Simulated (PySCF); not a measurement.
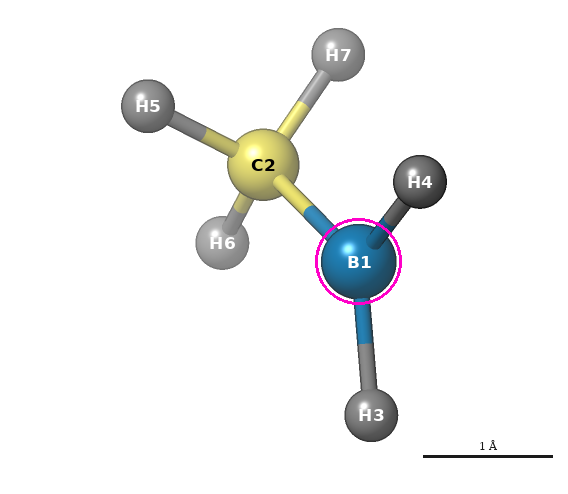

Orthographic view. Depth is shown by fading: the farther an atom, the more it takes the colour of the background. The computed structure is the end point of a PBE0-D3(BJ)/def2-TZVP optimisation. No frequency run is at hand to confirm it as a minimum.

**Name the neighbours of the circled atom.**

The circled atom is B1; it is bonded to C2, H3, H4.

**Which atom is nearest the viewer?**

H4, 1.5 Å in front of the mean position.

**Of B1 and C2, which is nearer the viewer?**

B1; the bond to C2 points away from the viewer, so it looks shorter than its 1.55 Å.

**Which atom is farthest from the viewer?**

H6, 1.4 Å behind the mean position.

Time and hardware: the PBE0-D3(BJ)/def2-TZVP geometry optimisation behind this (7 atoms in its input) took 12 s of wall time on one thread of Intel Xeon Platinum 8488C, with a peak memory of 0.41 GiB. The host was shared with other jobs.
